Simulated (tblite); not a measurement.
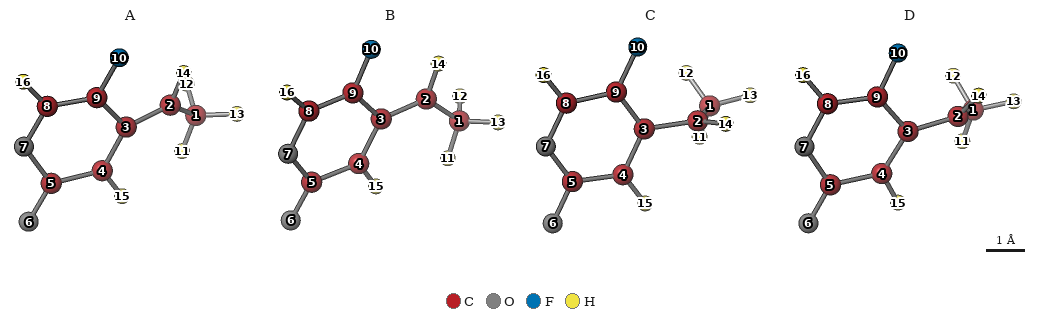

4 geometries from one relaxation of C7H6FO2 (multiplicity 2), in shuffled order. A ball-and-stick model, seen at a tilt.

All numbers below come from tblite, GFN2-xTB geometry optimisation, gas phase. 

> Order the frames from highest to lowest energy.

C, D, A, B. They are steps 0, 17, 30, 76, at +32.0 kcal/mol, +13.7 kcal/mol, +4.75 kcal/mol relative to the last. The largest move after the best rigid fit is that of H14, 1.87 Å. By element the largest moves are H 1.87 Å, C 0.73 Å, F 0.41 Å, O 0.33 Å. Near-neighbour distances that change, for instance: C2–C3 1.466 → 1.385 Å, C5–O7 1.319 → 1.391 Å, C3–C9 1.381 → 1.450 Å, C5–O6 1.260 → 1.209 Å. Among the angles between lasting bonds that change: C1–C2–C3 116.9° → 126.6°, C4–C5–O6 117.6° → 125.6°, C2–C3–C4 118.1° → 125.8°. Groups turn about C2–C3 by about 80°, C1–C2 by about 60°. Over 76 geometry steps the energy falls by 32.0 kcal/mol.

Timing: the GFN2-xTB geometry optimisation behind this (16 atoms in its input) took 0.55 s of wall time on one thread of Arm Neoverse V1, with a peak memory of 0.17 GiB. The host was shared with other jobs.
